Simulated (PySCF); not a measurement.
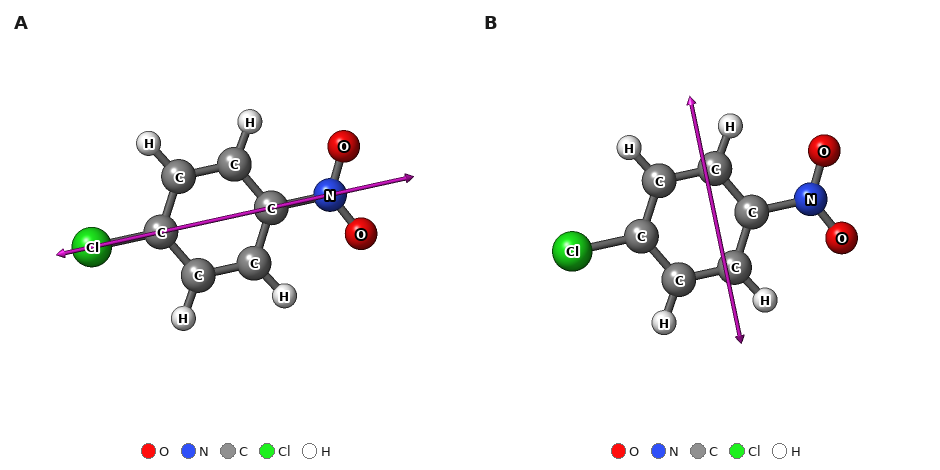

The double arrows show the directions of two transition dipoles from the ground state (lengths mean nothing). The geometry was computed by an optimisation with PBE0-D3(BJ)/def2-SVP. No frequency run is at hand to confirm it as a minimum. Level of theory: TDDFT ωB97X-D/def2-SVPD, vertical, IEF-PCM cyclohexane (non-equilibrium linear response), core orbitals frozen in the response (PySCF 2.14.0).

One belongs to singlet state 3 and one to singlet state 4. Which is which?

A: state 3, 4.79 eV (259 nm), oscillator strength 0.43, mainly HOMO → LUMO (weight 0.93).
B: state 4, 4.83 eV (257 nm), oscillator strength 0.022, mainly HOMO−1 → LUMO (weight 0.82).

Timing: the TDDFT wB97X-D/def2-SVPD run behind this (14 atoms in its input) needed 50 s on one thread of Arm Neoverse V1, with a peak memory of 1.2 GiB. The host was shared, so the time is rough.
